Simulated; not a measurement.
# MgSc2Br: from a guess to a relaxed structure, part 2 of 2

Where does this trial cell of MgSc2Br go when cell and atoms are let free?

DFT PBE, scalar-relativistic, plane waves, PAW.

### Step 4. Spin check on a coarse mesh

The input, input.yaml:

```yaml
crystal:
  lattice:
    - [4.2658085381, 0.0, 0.0]
    - [0.0, 4.2658085381, 0.0]
    - [0.0, 0.0, 5.494551987]
  atoms:
    - { symbol: Mg, position: [0.0, 0.0, 0.7249585751] }
    - { symbol: Sc, position: [0.5, 0.0, 0.2379990555], spin: 1.0 }
    - { symbol: Sc, position: [0.0, 0.5, 0.2379990555], spin: 1.0 }
    - { symbol: Br, position: [0.5, 0.5, 0.8718516138] }
basis:
  ecutwfc: 420
kpoints:
  mp_grid: { grid: [4, 4, 4] }
hamiltonian:
  xc: pbe
scf:
  occupations: { method: gaussian, width: 0.1 }
  lower_state_search: "off"
output:
  forces: true
  stress: true
  eigenvalues: true
  populations: true
magnetization:
  spin_polarized: true
```

On the command line:

```bash
> dft run input.yaml --threads 1 --pin off --max-ram 2560MiB --backend cpu --events-out ev --progress --plain --runs-dir out
```

The program printed (excerpt; [...] marks lines left out):

```text
[...]
SCF converged after 17 iterations
Magnetization: 0.8869 μB (19.9435 up, 19.0565 down)
Absolute magnetization: 0.9333 μB (∫|ρ↑−ρ↓|, with the PAW one-centre terms)
Spin contamination: 0.0200 ħ² per cell (⟨S²⟩ above its minimum at these occupations)
Per-site moments (μB) at R_I (Å): [(-0.007224068308798617, 1.288030184215415), (0.3276816182670132, 1.2094542808562232), (0.3276816182670131, 1.2094542808562232), (-0.0037338474145383284, 1.2094542808562232)]
Free energy (F): -8978.871688 eV
[...]
E sigma→0 (E₀):  -8978.865131 eV
Entropy (-TS):   -0.013112 eV (-3.278 meV/atom)
Fermi energy:    8.090140 eV
[...]
--- Forces (eV/Å), atoms counted from 1 ---
  atom   1  Mg     0.00000000     0.00000000    -0.00091509
  atom   2  Sc    -0.00000000     0.00000000    -0.03974331
  atom   3  Sc     0.00000000     0.00000000    -0.03974331
  atom   4  Br     0.00000000     0.00000000     0.08044668
[...]
--- Stress (GPa, compression-positive) ---
        0.243831       0.000000      -0.000000
        0.000000       0.243831       0.000000
        0.000000       0.000000       0.023863
  P = ⅓ Tr σ = 0.1705 GPa (1.705 kbar)
--- Band table (eV; the first three rows and the last of 36) ---
  k-point 0 ↑: bands = ["-68.2768", "-41.8796", "-41.7774", "-35.0706", "-35.0706", "-34.9589", "-20.6689", "-20.6689", "-20.5794", "-20.4730", "-20.2679", "-20.2679", "-9.2743", "2.1224", "2.6774", "2.6774", "3.8365", "6.5416", "7.3440", "7.4526", "8.5852", "8.5852", "8.7381", "9.4790", "10.5424"]
[...]
--- Löwdin populations: 4 sites ---
  site symbol       q [e]    m [muB]
     0     Mg      9.1868    -0.0061
     1     Sc     10.9390     0.4404
     2     Sc     10.9390     0.4404
     3     Br      7.2968    -0.0070
  spilling = 0.016369 (of n_electrons = 39.000000)
```

Wall time 29 s (1 thread of Arm Neoverse N1, shared host); peak memory 0.35 GiB.

By site:

```tsv
atom	moment in the atom's sphere (μB)	Löwdin electrons
Mg1	-0.01	9.19
Sc2	0.33	10.94
Sc3	0.33	10.94
Br4	0.00	7.30
```

The Löwdin counts miss 0.64 of the 39 electrons, which the atomic orbitals do not span, so they are no charges.

The same cell is solved with trial moments on Sc. The largest site moment that stays is 0.33 μB and the cell's total 0.89 μB. The workflow keeps spin only above 0.25 μB on a site, so spin is kept from here on.

### Step 5. Final relaxation

The end of the coarse run is made exact in the group found at a tolerance of 0.06 Å and reduced to its primitive cell.

The input, input.yaml:

```yaml
crystal:
  lattice:
    - [4.2658085381, 0.0, 0.0]
    - [0.0, 4.2658085381, 0.0]
    - [0.0, 0.0, 5.494551987]
  atoms:
    - { symbol: Mg, position: [0.0, 0.0, 0.7249585751] }
    - { symbol: Sc, position: [0.5, 0.0, 0.2379990555], spin: 0.36 }
    - { symbol: Sc, position: [0.0, 0.5, 0.2379990555], spin: 0.36 }
    - { symbol: Br, position: [0.5, 0.5, 0.8718516138] }
basis:
  ecutwfc: 420
kpoints:
  mp_grid: { grid: [12, 12, 8] }
hamiltonian:
  xc: pbe
scf:
  occupations: { method: gaussian, width: 0.1 }
output:
  forces: true
  stress: true
  eigenvalues: true
  populations: true
magnetization:
  spin_polarized: true
relax:
  adjacent_minimum: "off"
  f_tol: 0.01
  max_steps: 80
  cell: { stress_tol: 0.05 }
```

On the command line:

```bash
> dft run input.yaml --threads 1 --pin off --max-ram 2560MiB --backend cpu --events-out ev --progress --plain --runs-dir out
```

The program printed (excerpt; [...] marks lines left out):

```text
Warning: RAYON_NUM_THREADS=1 ignored (pool sized by the plan → 1); use --threads N
[...]
[... 5 set-up lines as earlier in the session ...]
[...]
Crystal: 4 atoms, lattice volume = 99.985 Å³
Basis set: ecut = 420 eV, 1971 PW (Γ), exchange–correlation on 60×60×80 points (8 copies of the dense FFT grid, shifted against one another)
Bands: 24, of which v1, the nominal top of the filled ones, is band 20 counted from 1 (19 counted from 0)
[... 1 set-up line as earlier in the session ...]
Space group: P4mm (ITA 99), of the structure as read, at distance tolerance 4.6e-5 Å
Magnetic group: BNS 99.163 (UNI 823), of the structure as read, at distance tolerance 4.6e-5 Å
[...]
[... band rows left out ...]
[...]
--- Relaxed structure (4 steps of the walk, 4 accepted, 1 SCFs on fresh bases) ---
  F+E_penalty+E_count = -8978.84972006 eV   max|allowed force component| = 5.007e-3 eV/Å   (the final SCF, on the basis selected at the relaxed cell)
  cell:  # Å, volume = 102.0934 Å³
    - [4.296110930685635, 0.0, -1.0952469564726723e-33]
    - [0.0, 4.296110930685635, 0.0]
    - [-1.4107270139280573e-33, 0.0, 5.531548727846322]
  atoms:
    - { symbol: Mg, position: [2.9346241226505726e-34, 0.0, 0.7140135169485525] }
    - { symbol: Sc, position: [0.49999999999999994, 0.0, 0.23578872283700078] }
    - { symbol: Sc, position: [-1.1512756173475323e-33, 0.49999999999999994, 0.23578872283700078] }
    - { symbol: Br, position: [0.49999999999999994, 0.49999999999999994, 0.8872173372774458] }
--- Löwdin populations: 4 sites ---
  site symbol       q [e]    m [muB]
     0     Mg      9.2083    -0.0101
     1     Sc     10.9327     0.4941
     2     Sc     10.9327     0.4941
     3     Br      7.2751    -0.0053
  spilling = 0.016695 (of n_electrons = 39.000000)
```

Run time: 13 min. Hardware: 1 thread of Arm Neoverse N1, shared host; peak memory 0.78 GiB.

Step by step:

| step | E - E(step 1) (eV/cell) | largest force component (eV/Å) | pressure (GPa) | volume (Å³) |
| --- | --- | --- | --- | --- |
| 1 | 0.0000 | 0.1343 | 0.34 | 99.99 |
| 2 | -0.0063 | 0.0708 | 0.03 | 101.32 |
| 3 | -0.0091 | 0.0344 | -0.01 | 101.94 |
| 4 | -0.0094 | 0.0050 | -0.02 | 102.09 |
| 5 | -0.0096 | 0.0050 | -0.02 | 102.09 |

Step 1 is the start. Step 5 repeats the geometry before it on a plane-wave basis chosen anew for that cell, so its energy need not be comparable with the rows above.

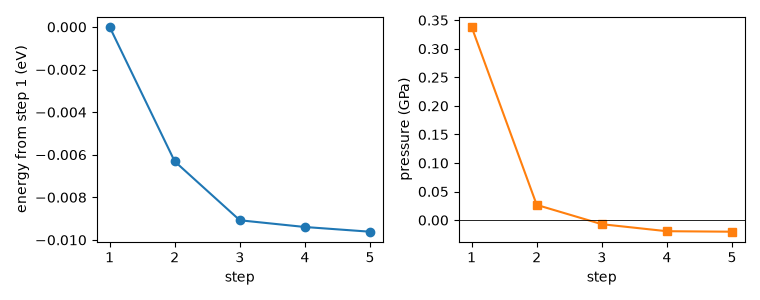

Energy and pressure along the relaxation.

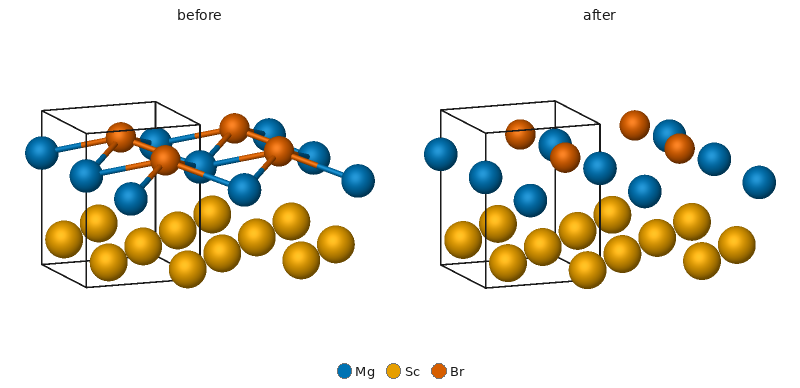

The structure before (left) and after (right) the relaxation, drawn at the same scale.

|  | before | after | change |
| --- | --- | --- | --- |
| a (Å) | 4.266 | 4.296 | +0.7 % |
| b (Å) | 4.266 | 4.296 | +0.7 % |
| c (Å) | 5.495 | 5.532 | +0.7 % |
| volume (Å³/atom) | 25.00 | 25.52 | +2.1 % |
| shortest distance (Å) | 2.932 | 2.886 | -1.6 % |
| space group (0.01 Å) | P4mm | P4mm | same |

The run keeps the 8 symmetry operations of the start, so it could not have lowered the symmetry.

Site by site:

```tsv
atom	moment in the atom's sphere (μB)	Löwdin electrons
Mg1	-0.01	9.21
Sc2	0.35	10.93
Sc3	0.35	10.93
Br4	0.00	7.28
```

The Löwdin counts miss 0.65 of the 39 electrons, which the atomic orbitals do not span, so they are no charges.

### Step 6. Changed: chi_scale 0.0, scf.algorithm density_mixing

The input, input.yaml:

```yaml
crystal:
  lattice:
    - [4.2961109307, 0.0, 0.0]
    - [0.0, 4.2961109307, 0.0]
    - [0.0, 0.0, 5.5315487278]
  atoms:
    - { symbol: Mg, position: [0.0, 0.0, 0.7140135169] }
    - { symbol: Sc, position: [0.5, 0.0, 0.2357887228], spin: 0.36 }
    - { symbol: Sc, position: [0.0, 0.5, 0.2357887228], spin: 0.36 }
    - { symbol: Br, position: [0.5, 0.5, 0.8872173373] }
basis:
  ecutwfc: 420
kpoints:
  mp_grid: { grid: [12, 12, 8] }
hamiltonian:
  xc: pbe
scf:
  occupations: { method: gaussian, width: 0.1 }
  initial_density: { chi_scale: 0.0 }
  algorithm: density_mixing
output:
  forces: true
  eigenvalues: true
  stress: true
magnetization:
  spin_polarized: true
```

On the command line:

```bash
> dft run input.yaml --threads 1 --pin off --max-ram 2560MiB --backend cpu --events-out ev --progress --plain --runs-dir out
```

The program printed (excerpt; [...] marks lines left out):

```text
Warning: RAYON_NUM_THREADS=1 ignored (pool sized by the plan → 1); use --threads N
[...]
[... 5 set-up lines as earlier in the session ...]
[...]
Crystal: 4 atoms, lattice volume = 102.093 Å³
Basis set: ecut = 420 eV, 1995 PW (Γ), exchange–correlation on 60×60×80 points (8 copies of the dense FFT grid, shifted against one another)
Bands: 24, of which v1, the nominal top of the filled ones, is band 20 counted from 1 (19 counted from 0)
[... 1 set-up line as earlier in the session ...]
Space group: P4mm (ITA 99), of the structure as read, at distance tolerance 4.7e-5 Å
Magnetic group: BNS 99.163 (UNI 823), of the structure as read, at distance tolerance 4.7e-5 Å
[...]
Absolute magnetization: 1.0370 μB (∫|ρ↑−ρ↓|, with the PAW one-centre terms)
Spin contamination: 0.0238 ħ² per cell (⟨S²⟩ above its minimum at these occupations)
Per-site moments (μB) at R_I (Å): [(-0.006615435330162695, 1.3139411746095608), (0.34944838237358633, 1.1906799899037848), (0.3494483823735865, 1.1906799899037848), (-0.0005990580638983117, 1.1906799899037848)]
Free energy (F): -8978.849720 eV
[...]
E sigma→0 (E₀):  -8978.842366 eV
Entropy (-TS):   -0.014708 eV (-3.677 meV/atom)
Fermi energy:    7.840961 eV
[...]
--- Forces (eV/Å), atoms counted from 1 ---
  atom   1  Mg    -0.00000000     0.00000000     0.00205367
  atom   2  Sc     0.00000000     0.00000000    -0.00353287
  atom   3  Sc     0.00000000    -0.00000000    -0.00353287
  atom   4  Br    -0.00000000     0.00000000     0.00500837
[...]
--- Stress (GPa, compression-positive) ---
       -0.038105       0.000000       0.000000
        0.000000      -0.038105       0.000000
        0.000000       0.000000       0.015464
  P = ⅓ Tr σ = -0.0202 GPa (-0.202 kbar)
--- Band table (eV; the first three rows and the last of 280) ---
[... band rows left out ...]
[...]
```

Run time: 3.1 min. Hardware: 1 thread of Arm Neoverse N1, shared host; peak memory 0.74 GiB.

```tsv
run	ending	energy change	pressure (GPa)	gap (eV)	abs. moment (μB)	force (eV/Å)	cycles	time
step 5	converged	0	0.0	0.00	1.04	0.01	-	13 min
variant	converged	0.0 meV/atom	0.0	0.00	1.04	0.01	13	3.1 min
```

The changed start and solver doesn't alter the result here (within 0.5 meV/atom).

### Step 7. Summary of results

The summary covers parts 1 to 2. Changes of volume or cell count from the first structure of part 1.

```
                              quantity                                                                      value
symmetry at the end (tolerance 0.05 Å)                                                  space group P4mm (No. 99)
                     conventional cell  a = 4.296 Å, b = 4.296 Å, c = 5.532 Å, α = 90.00°, β = 90.00°, γ = 90.00°
                                volume                                                              25.52 Å³/atom
              energy over the elements                                                              -0.06 eV/atom
                       gap on the mesh                                                               none (metal)
                          total moment                                                               1.00 μB/cell
```

What this shows: The space group P4mm (No. 99) is kept, and the volume per atom grows by 14.8 % from the first guess. It lies below the elements, which doesn't yet make it stable: competing phases were not computed in this session. No finished test with a distortion of lower symmetry is shown, so the end may be a saddle point. Other magnetic orders were not searched.
